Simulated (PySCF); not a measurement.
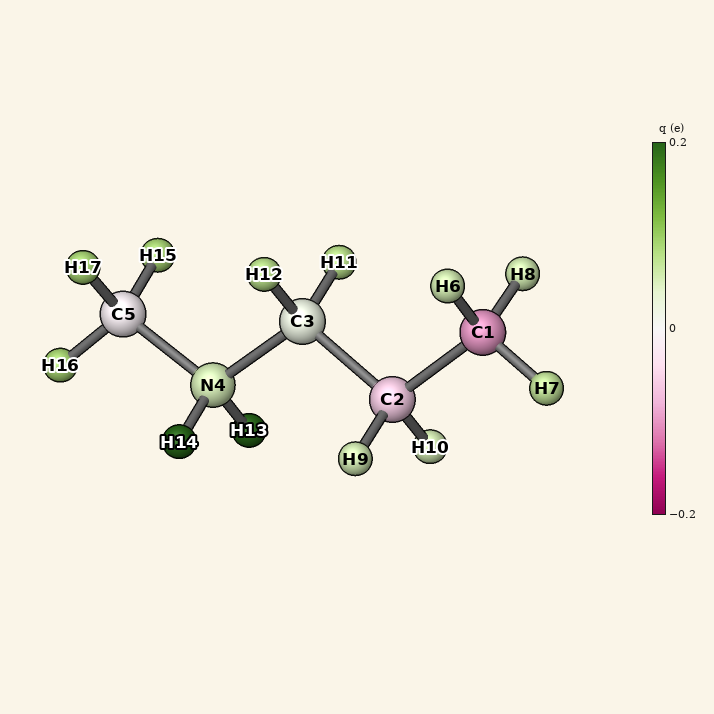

Atoms are coloured by their Hirshfeld charges. State: charge +1, singlet. The geometry was computed by an optimisation with GFN2-xTB. No frequency run is at hand to confirm it as a minimum. Level of theory: PBE0/pcSseg-1, gas phase (PySCF 2.14.0).

Give the Hirshfeld charges atom by atom.

| atom | value (e) |
| --- | --- |
| C1 | −0.10 |
| C2 | −0.06 |
| C3 | 0.02 |
| N4 | 0.05 |
| C5 | −0.01 |
| H6 | 0.06 |
| H7 | 0.07 |
| H8 | 0.06 |
| H9 | 0.05 |
| H10 | 0.05 |
| H11 | 0.08 |
| H12 | 0.08 |
| H13 | 0.20 |
| H14 | 0.20 |
| H15 | 0.09 |
| H16 | 0.09 |
| H17 | 0.09 |

Timing: the PBE0/pcSseg-1 NMR shielding run behind this (17 atoms in its input) took 13 s (wall time) on one thread of Arm Neoverse V2, with a peak memory of 0.71 GiB. The host was shared with other jobs.
